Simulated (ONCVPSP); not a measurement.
## Pseudopotential generation for Sr

System: strontium (Sr, Z = 38), core [Ar] 3d10, reference valence 4s2 4p6 5s1 (an ion of charge +1), valence charge 10.
Method: ONCV potential, PBE, scalar-relativistic, made with ONCVPSP 4.0.1.

Summary:

- outcome: generated
- cutoffs needed: 18 Ha and 46 Ha (the cutoffs at which the residual kinetic energy of the hardest occupied pseudo-wave falls to 1 and 0.1 mHa per electron)
- ghost test: no bound ghost flagged; GHOST(+) flagged for s at 101.6 eV
- largest excitation error: -1.8 meV (all-electron minus pseudo) for 4s2 4p6 5s0, out of 4 test configurations
- rms error of d²Exc/dni dnj: 2.97 mHa without and 1.47 mHa with the model core
- range over which the phases arctan(r R′/R) at the test radius agree within 0.05 rad (a looser test near the poles than one of phase shifts): s: up to about 3.0 Ha; p: over the whole range computed; d: up to about 2.9 Ha; f: not judged, local potential alone
- hardware: 1 CPU thread, shared host
- wall time: 3.3 s

Remarks:

Warnings of the program, in the generation or the tests: wellstate: moderately localized bound state found for n= 4 l= 2.

Input file:
```
# ATOM AND REFERENCE CONFIGURATION
# atsym  z   nc   nv     iexc    psfile
  Sr 38.00    6    3        4      upf
#
#   n    l    f
    1    0    2.00
    2    0    2.00
    2    1    6.00
    3    0    2.00
    3    1    6.00
    3    2   10.00
    4    0    2.00
    4    1    6.00
    5    0    1.00
#
# PSEUDOPOTENTIAL AND OPTIMIZATION
# lmax
    2
#
#   l,   rc,      ep,       ncon, nbas, qcut
    0    1.95    0.00    4    8    4.80
    1    1.45    0.00    4    9    6.40
    2    1.85    0.18    4    7    4.60
#
# LOCAL POTENTIAL
# lloc, lpopt,  rc(5),   dvloc0
    4    3    1.15   -1.00
#
# VANDERBILT-KLEINMAN-BYLANDER PROJECTORs
# l, nproj, debl
    0    2    3.10
    1    2    1.80
    2    1    3.60
#
# MODEL CORE CHARGE
# icmod, fcfact, rcfact
    3    2.25    1.55
#
# LOG DERIVATIVE ANALYSIS
# epsh1, epsh2, depsh
   -3.00    5.00    0.02
#
# OUTPUT GRID
# rlmax, drl
    6.00    0.01
#
# TEST CONFIGURATIONS
# ncnf
    4
# nvcnf
#   n    l    f
    3
    4    0    2.00
    4    1    6.00
    5    0    2.00
#
    3
    4    0    2.00
    4    1    6.00
    5    0    0.00
#
    3
    4    0    2.00
    4    1    6.00
    5    0    1.50
#
    4
    4    0    2.00
    4    1    6.00
    5    0    1.00
    4    2    1.00
#
```

Run as:
```bash
oncvpsp.x < Sr.dat > Sr.out
```

Log (extracts):
```
ONCVPSP  (Optimized Norm-Conservinng Vanderbilt PSeudopotential)
scalar-relativistic version 4.0.1

#   n    l    f        energy (Ha)
    1    0    2.00    -5.8592572E+02
    2    0    2.00    -7.9542034E+01
    2    1    6.00    -7.0702510E+01
    3    0    2.00    -1.2501697E+01
    3    1    6.00    -9.6489640E+00
    3    2   10.00    -4.9399202E+00
    4    0    2.00    -1.7357379E+00
    4    1    6.00    -1.0699214E+00
    5    0    1.00    -3.0679261E-01

Reference configufation results
  iterations    23
  all-electron total energy (Ha)   -3.17927657D+03

Begin loop to  construct optimized pseudo wave functions
and semi-local pseudopoentials for all angular momenta

Calculating optimized projector #   1

 for l=   0

    Fraction of norm inside rc  0.891478
    Optimizing pswf for qcut=   4.79 a_B^-1,  ecut=  11.48 Ha
    Residual kinetic energy error=  2.74D-04 Ha

    Energy error per electron        Cutoff
         Ha          eV             Ha
         0.01000     0.27211        6.79
         0.00100     0.02721        9.87
         0.00010     0.00272       25.04
         0.00001     0.00027       46.54

Calculating optimized projector #   2

 for l=   0

    Fraction of norm inside rc  0.052767
    Optimizing pswf for qcut=   4.79 a_B^-1,  ecut=  11.48 Ha
    Residual kinetic energy error=  1.51D-04 Ha

    Energy error per electron        Cutoff
         Ha          eV             Ha
         0.01000     0.27211        2.90
         0.00100     0.02721        8.95
         0.00010     0.00272       12.22
         0.00001     0.00027       32.61

   Wellstate for l =  1  n =  6
     eigenvalue =   0.7301
     asymptotic potential =   1.2301
     half-point radius =  4.8813

Calculating optimized projector #   1

 for l=   1

    Fraction of norm inside rc  0.470330
    Optimizing pswf for qcut=   6.41 a_B^-1,  ecut=  20.52 Ha
    Residual kinetic energy error=  3.22D-04 Ha

    Energy error per electron        Cutoff
         Ha          eV             Ha
         0.01000     0.27211       11.07
         0.00100     0.02721       17.82
         0.00010     0.00272       45.80
         0.00001     0.00027      122.71

Calculating optimized projector #   2

 for l=   1

    Fraction of norm inside rc  0.060956
    Optimizing pswf for qcut=   6.41 a_B^-1,  ecut=  20.52 Ha
    Residual kinetic energy error=  1.44D-04 Ha

    Energy error per electron        Cutoff
         Ha          eV             Ha
         0.01000     0.27211        5.66
         0.00100     0.02721       15.90
         0.00010     0.00272       21.93
         0.00001     0.00027       81.00

WARNING wellstate: moderately localized bound state found for n= 4 l=  2
WARNING scattering state with energy  0.05000000
WARNING will be used for the first projector

   Wellstate for l =  2  n =  5
     eigenvalue =   0.0500
     asymptotic potential =   0.5500
     half-point radius =  8.7473

Calculating optimized projector #   1

 for l=   2

    Fraction of norm inside rc  0.112985
    Optimizing pswf for qcut=   4.61 a_B^-1,  ecut=  10.61 Ha
    Residual kinetic energy error=  6.60D-04 Ha

    Energy error per electron        Cutoff
         Ha          eV             Ha
         0.01000     0.27211        6.58
         0.00100     0.02721       10.00
         0.00010     0.00272       22.47
         0.00001     0.00027       46.37

Construct Vanderbilt / Kleinmman-Bylander projectors

B matrix Hermiticity error, ll=   0
   1   2    9.2137E-05

  Orthonormal projector coefficients  8.1924E+00  1.3485E+00

B matrix Hermiticity error, ll=   1
   1   2   -1.2712E-04

  Orthonormal projector coefficients  6.8421E+00  1.0126E+00

Model core correction analysis
  based on d2Exc/dn_idn_j

d2excae - all-electron derivatives

   -3.293363D-02   -2.885950D-02   -2.909983D-03
   -2.885958D-02   -2.798665D-02   -4.424606D-03
   -2.907242D-03   -4.418375D-03   -4.003727D-02

d2excps - pseudofunction derivatives with no core correction

   -4.089377D-02   -3.097423D-02   -4.018370D-03
   -3.097475D-02   -3.005202D-02   -4.717805D-03
   -4.016814D-03   -4.711619D-03   -4.017445D-02

rms 2nd derivative error    2.966967E-03

rmatch, rhocmatch    0.9324    5.0543

Teter function model core charge with specified parameters

d2excps - pseudofunction derivatives with core correction

   -3.019845D-02   -2.648495D-02   -2.877346D-03
   -2.648474D-02   -2.711005D-02   -4.297876D-03
   -2.874589D-03   -4.291636D-03   -4.003778D-02

rms 2nd derivative error    1.474306E-03

Pseudoatom total energy  -30.816309

Diagnostic tests using Vanderbilt-Kleinman-Bylander pseudopotentials
  1 or more projectors used as specified by nproj input data

   l    rcore       rmatch      e in        delta e   norm test  slope test

   0   1.9577896   2.0172324  -1.7357379  -0.0000006   1.0000888   1.0000898
   0   1.9577896   2.0172324  -0.3067926   0.0000021   1.0000304   1.0000271

   1   1.4516669   1.4957427  -1.0699214  -0.0000067   1.0000753   1.0001094
   1   1.4516669   1.4957427   0.7300786   0.0000034   1.0002698   1.0002698

   2   1.8551721   1.9114991   0.0500000   0.0000045   1.0000022   1.0000022

 Testing for bound ghosts
   n   l    E NL Schr. Eq   E Basis Diag.   E Cutoff

   1   0       -1.735738       -1.735735     68.77
   2   0       -0.306791       -0.254826     68.77

   2   1       -1.069928       -1.067318    186.97

   3   2       -0.249706       -0.228706     53.39

 Testing for highly-localized positive-energy ghosts
       l    <radius>/rc     E Basis Diag.   E Cutoff

       0        0.691568        3.733525     68.77  WARNING - GHOST(+)

Test configuration 0

   n   l     f        eae           eps        diff
   1   0  2.0000 -585.92572356
   2   0  2.0000  -79.54203432
   2   1  6.0000  -70.70250960
   3   0  2.0000  -12.50169746
   3   1  6.0000   -9.64896397
   3   2 10.0000   -4.93992021
   4   0  2.0000   -1.73573789   -1.73573845   -5.57D-07
   4   1  6.0000   -1.06992142   -1.06992808   -6.66D-06
   5   0  1.0000   -0.30679261   -0.30679051    2.10D-06

    Total energies and differences
      AE_ref= -3.17927657D+03  AE_tst= -3.17927657D+03  dif=  0.00D+00
      PS_ref= -3.08163088D+01  PS_tst= -3.08163088D+01  dif= -3.55D-15
      PSP excitation error=  3.55D-15

Test configuration 1

   n   l     f        eae           eps        diff
   1   0  2.0000 -585.68928267
   2   0  2.0000  -79.30605834
   2   1  6.0000  -70.46650741
   3   0  2.0000  -12.26617313
   3   1  6.0000   -9.41346860
   3   2 10.0000   -4.70447241
   4   0  2.0000   -1.50306254   -1.50273012    3.32D-04
   4   1  6.0000   -0.83869822   -0.83870107   -2.86D-06
   5   0  2.0000   -0.12958662   -0.12957437    1.23D-05

    Total energies and differences
      AE_ref= -3.17927657D+03  AE_tst= -3.17949285D+03  dif= -2.16D-01
      PS_ref= -3.08163088D+01  PS_tst= -3.10325950D+01  dif= -2.16D-01
      PSP excitation error=  4.99D-06

Test configuration 2

   n   l     f        eae           eps        diff
   1   0  2.0000 -586.20863026
   2   0  2.0000  -79.82407011
   2   1  6.0000  -70.98458850
   3   0  2.0000  -12.78288192
   3   1  6.0000   -9.93009147
   3   2 10.0000   -5.22095918
   4   0  2.0000   -2.01109303   -2.01182943   -7.36D-04
   4   1  6.0000   -1.34197043   -1.34206993   -9.95D-05

    Total energies and differences
      AE_ref= -3.17927657D+03  AE_tst= -3.17887211D+03  dif=  4.04D-01
      PS_ref= -3.08163088D+01  PS_tst= -3.04117771D+01  dif=  4.05D-01
      PSP excitation error= -6.67D-05

Test configuration 3

   n   l     f        eae           eps        diff
   1   0  2.0000 -585.80116947
   2   0  2.0000  -79.41776390
   2   1  6.0000  -70.57822329
   3   0  2.0000  -12.37770295
   3   1  6.0000   -9.52498716
   3   2 10.0000   -4.81597225
   4   0  2.0000   -1.61349421   -1.61328630    2.08D-04
   4   1  6.0000   -0.94857998   -0.94857869    1.30D-06
   5   0  1.5000   -0.21536477   -0.21535137    1.34D-05

    Total energies and differences
      AE_ref= -3.17927657D+03  AE_tst= -3.17940689D+03  dif= -1.30D-01
      PS_ref= -3.08163088D+01  PS_tst= -3.09466332D+01  dif= -1.30D-01
      PSP excitation error=  5.28D-06

Test configuration 4

   n   l     f        eae           eps        diff
   1   0  2.0000 -585.65731527
   2   0  2.0000  -79.26958877
   2   1  6.0000  -70.43039924
   3   0  2.0000  -12.23010416
   3   1  6.0000   -9.37735004
   3   2 10.0000   -4.66797563
   4   0  2.0000   -1.46719872   -1.46794846   -7.50D-04
   4   1  6.0000   -0.80607734   -0.80615452   -7.72D-05
   5   0  1.0000   -0.12091683   -0.12092640   -9.57D-06
   4   2  1.0000   -0.03348209   -0.03350294   -2.09D-05

    Total energies and differences
      AE_ref= -3.17927657D+03  AE_tst= -3.17940742D+03  dif= -1.31D-01
      PS_ref= -3.08163088D+01  PS_tst= -3.09472161D+01  dif= -1.31D-01
      PSP excitation error=  5.31D-05
```

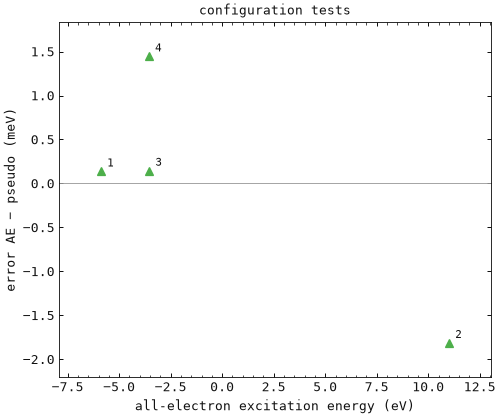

Fig. 1: Errors, all-electron minus pseudo, of the energies of valence configurations relative to the unpolarised reference 4s2 4p6 5s1. Points: 1 = 4s2 4p6 5s2; 2 = 4s2 4p6 5s0; 3 = 4s2 4p6 5s1.5; 4 = 4s2 4p6 4d1 5s1.

- Worst configuration: 4s2 4p6 5s0 (charge +2): the error is -1.8 meV on an all-electron energy of +11.01 eV relative to the reference, or 0.016 %.
- Configurations within 10 meV and within 50 meV: 4 and 4 of 4.
- Errors in meV: 4s2 4p6 5s2: +0.1; 4s2 4p6 5s0: -1.8; 4s2 4p6 5s1.5: +0.1; 4s2 4p6 4d1 5s1: +1.4.

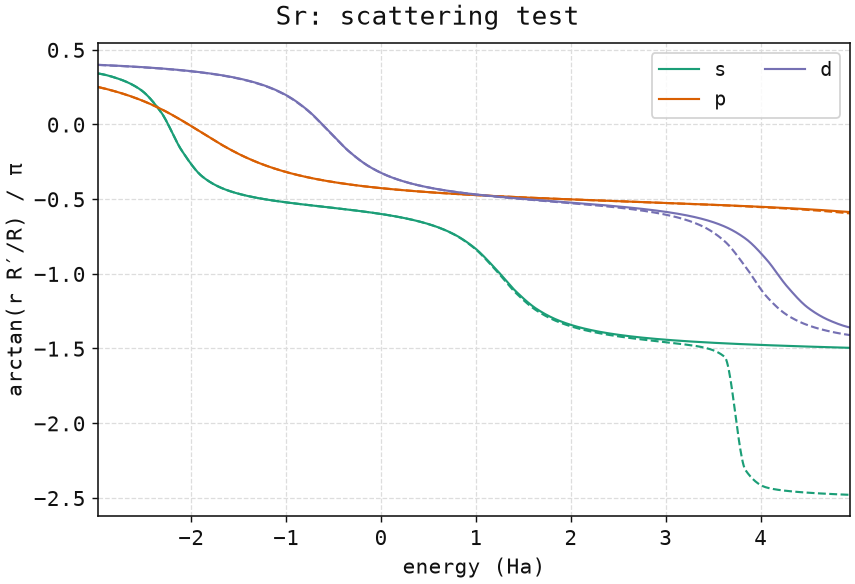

Fig. 2: Unwrapped phase arctan(r R′/R) in units of π against energy, all-electron (solid) and pseudo (dashed); the pseudo phase is matched to the all-electron one at the reference energy. Here R(r) is the radial function. A near-vertical step is a level narrower than the spacing of the points behind the curves. Not drawn: f: not judged.

- Ghost states: Going away from the reference energies, the phases part by more than π/2 in: s at about 3.7 Ha (above its reference energy, pseudo phase lower, at the flagged ghost). Such a step is either a state that only one of the two atoms has or an ordinary level shifted in energy. The separate test gives: no bound ghost flagged; GHOST(+) flagged for s at 101.6 eV.
- Range over which the phases agree within 0.05 rad: s: up to about 3.0 Ha; p: over the whole range drawn; d: up to about 2.9 Ha.

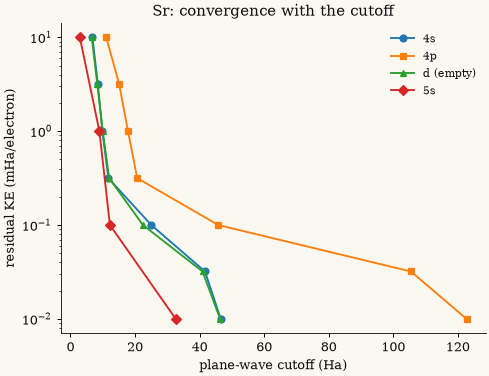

Fig. 3: Residual kinetic energy of the pseudo-waves (the first of each channel, and further valence shells) beyond the plane-wave cutoff, as the generator prints it.

- Hardest wave at 1 mHa per electron: 4p, with rc = 1.45 bohr and qcut = 6.4 1/bohr. The optimisation minimises, but can't always remove, the kinetic energy above qcut²/2 = 20.5 Ha, and a larger rc would as a rule soften the wave at some cost in transferability.
- Cutoffs for 1 mHa per electron: 4p: 18 Ha; d (empty): 10.0 Ha; 4s: 9.9 Ha; 5s: 9.0 Ha.
- Cutoffs for the occupied states: 18 Ha for 1 mHa and 46 Ha for 0.1 mHa per electron. The first is set by 4p.
